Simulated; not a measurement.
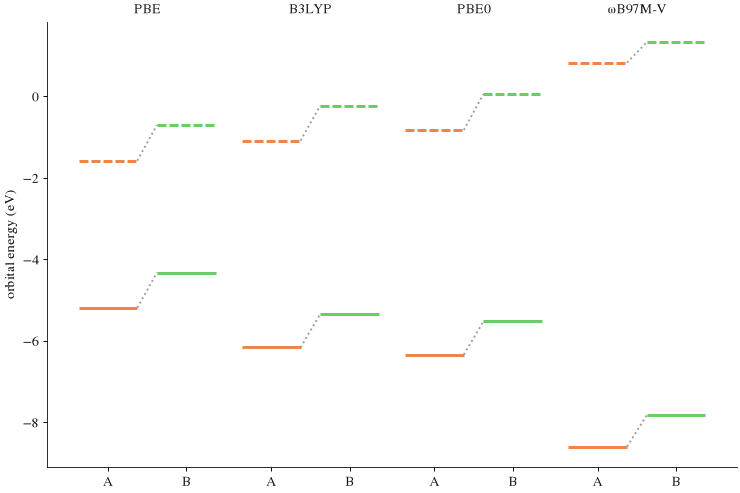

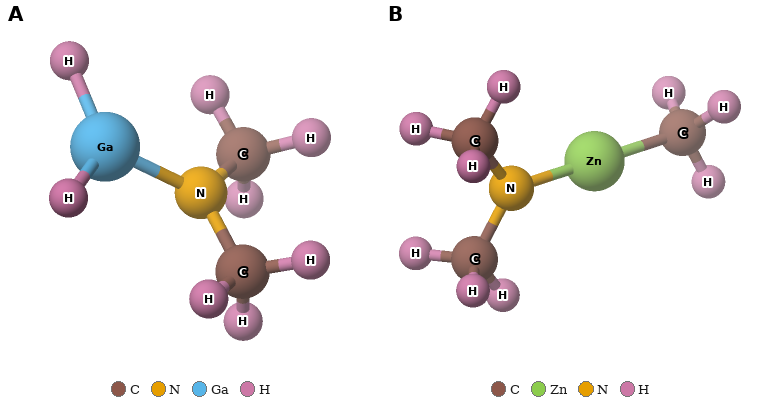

One change: A, C₂H₈GaN (SMILES C[N](C)[GaH2]), becomes B, C₃H₉NZn (SMILES [CH3][Zn][N](C)C). GaH₂ on N is replaced by CH₃Zn (bound through Zn). HOMO (solid) and LUMO (dashed) computed in def2-TZVPP at PBE0-D4/def2-TZVP geometries, both minima by their frequencies, gas phase. Empty levels above zero depend strongly on the basis.

**What does the change do to HOMO and LUMO?**

PBE: the HOMO rises by 0.86 eV, the LUMO rises by 0.88 eV, and the separation goes from 3.61 to 3.62 eV. B3LYP: the HOMO rises by 0.82 eV, the LUMO rises by 0.86 eV, and the separation goes from 5.08 to 5.11 eV. PBE0: the HOMO rises by 0.81 eV, the LUMO rises by 0.88 eV, and the separation goes from 5.51 to 5.58 eV. ωB97M-V: the HOMO rises by 0.77 eV, the LUMO rises by 0.50 eV, and the separation goes from 9.42 to 9.15 eV.

**Do the functionals agree on the effect?**

They agree on the direction for both levels; the HOMO shift lies between 0.77 and 0.86 eV and the LUMO shift between 0.50 and 0.88 eV, while the separations themselves differ by up to 5.8 eV between functionals.

Caveats: one conformer of each flexible molecule.
